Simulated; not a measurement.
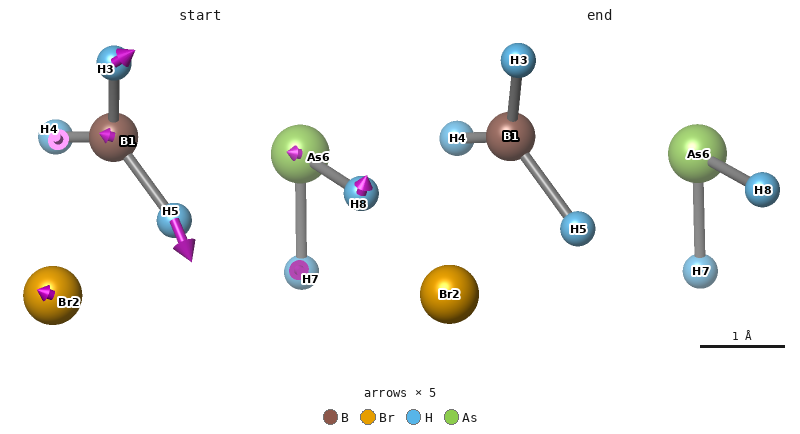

The structure of BAsH$_{5}$Br before (left) and after (right) a constrained relaxation, at one scale. The purple arrows give the displacements, 5 times their true length.

A ball-and-stick model, seen at a tilt.

The reaction that was planned forms B1–As6, Br2–H5 and breaks B1–Br2, H5–As6 (atoms numbered from 1 in input order).

Computed with RKS PBE0-D4/def2-SVP. Set-up: held fixed: the distance between atoms 1 (B) and 6 (As), the distance between atoms 2 (Br) and 5 (H), the distance between atoms 1 (B) and 2 (Br), the distance between atoms 5 (H) and 6 (As), counting from 1; force threshold 0.08 eV/Å; at most 120 steps.

What changed between the two?

Answer. The atom that moves furthest after the best rigid fit is H5 (0.11 Å). By element the largest moves are H 0.11 Å, Br 0.04 Å, B 0.04 Å, As 0.04 Å. Among the contacts that change: B1–H5 1.246 → 1.383 Å, B1–H3 1.170 → 1.200 Å, As6–H7 1.505 → 1.524 Å, As6–H8 1.505 → 1.524 Å. Bond angles that change, for instance: H3–B1–H4 122.0° → 127.4°, H7–As6–H8 89.5° → 92.9°, H3–B1–H5 118.9° → 116.2°. The optimiser took 5 steps.

The PBE0-D4/def2-SVP run behind this (8 atoms in its input) took 57 s on 4 threads (processor not recorded). The program was a development build.
